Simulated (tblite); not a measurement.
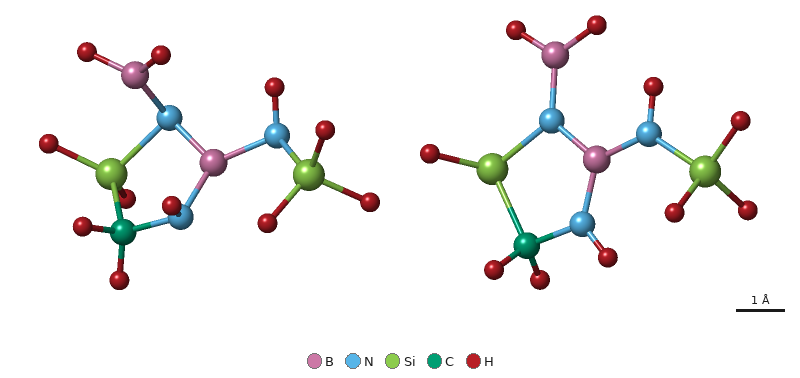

Two geometries of CH11B2N3Si2, drawn at one scale. One is the start of a relaxation, the other its converged end. Style: ball-and-stick. Shown at a tilt.

Theory: GFN2-xTB geometry optimisation, gas phase (tblite). 

**Which one is relaxed?**

The right one is the relaxed one. The largest move after the best rigid fit is that of an H atom, 1.54 Å. By element the largest moves are H 1.54 Å, N 0.96 Å, B 0.91 Å, Si 0.59 Å, C 0.37 Å. Near-neighbour distances that change, for instance: B–N 1.530 → 1.400 Å, B–N 1.539 → 1.418 Å, B–N 1.492 → 1.398 Å, C–Si 1.838 → 1.912 Å. Bond angles that change, for instance: B–N–Si 106.0° → 124.1°, B–N–B 109.2° → 126.0°, B–N–Si 114.2° → 130.0°. After 148 geometry steps the energy has fallen by 2.668 eV. The run took 1 s on 1 thread of Intel(R) Xeon(R) 6975P-C (shared host).
